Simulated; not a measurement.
```
CELL_PARAMETERS angstrom
0.05716 0.05357 -8.25891
-5.73598 5.74587 -0.00250
4.03575 4.03064 4.11982
ATOMIC_POSITIONS crystal
Y 0.91329 0.00000 0.99557
Y 0.41329 0.50000 0.99557
Bi 0.96351 0.24993 0.51371
Bi 0.46351 0.74993 0.51371
Bi 0.95442 0.50000 0.00024
Bi 0.45442 0.00000 0.00024
Bi 0.96350 0.75009 0.51369
Bi 0.46350 0.25009 0.51369
P 0.67189 0.25173 0.99853
P 0.17189 0.75173 0.99853
P 0.67986 0.00000 0.49986
P 0.17986 0.50000 0.49986
P 0.67661 0.50000 0.49406
P 0.17661 0.00000 0.49406
P 0.67189 0.74826 0.99853
P 0.17189 0.24826 0.99853
```

Space group Cm (the run itself found P1); a cell that goes back to a database of computed crystals (as listed there, or changed since), not necessarily the ambient phase; started from the VAg3O4-121 prototype, which need not be the ambient phase; changed on purpose from its base cell (shaken).

Level of theory: DFT, PBEsol, plane waves, PAW.

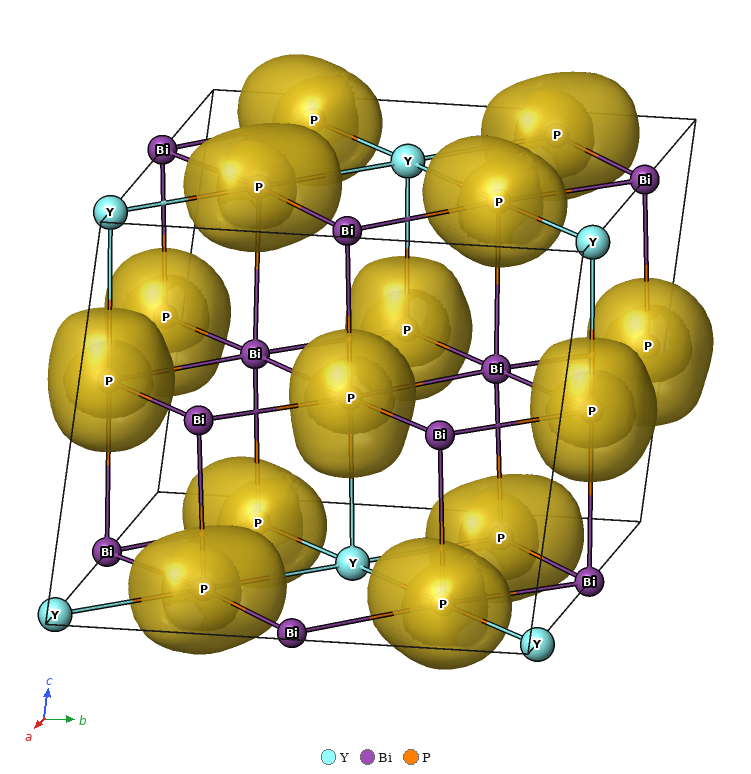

YBi3P4. Isosurface of the ELF at 0.75 (yellow), seen slightly off an axis. Only the valence region is drawn (cores and ρ < 0.01 e/Å³ removed). Sticks mark near contacts.

Core electrons are frozen (PAW), and the valence fields are smoothed inside the atomic spheres.

> Describe the localisation domains.

The ELF exceeds this value in eight regions wrapped around P (the valence shell of each), counted in one cell of 16 atoms. Regions shared between cells count once. Profiles from the grid: Bi–P (2.73 Å): the ELF peaks at about 0.80 in the valence shell of P, 0.8 Å from its nucleus, and is about 0.50 at the midpoint. Y–P (2.85 Å): the ELF peaks at about 0.90 in the valence shell of P, 0.9 Å from its nucleus, and is about 0.35 at the midpoint.

Timing: the PBEsol relaxation behind this (8 atoms in its input) took 3.5 min (wall time) on 4 threads of Arm Neoverse V1, with a peak memory of 0.76 GiB. Launch command: `dft run input.yaml --threads 4 --pin off --max-ram 4608MiB --backend cpu --events-out ev --progress --plain --runs-dir out`. The host was shared, and the program was a development build.
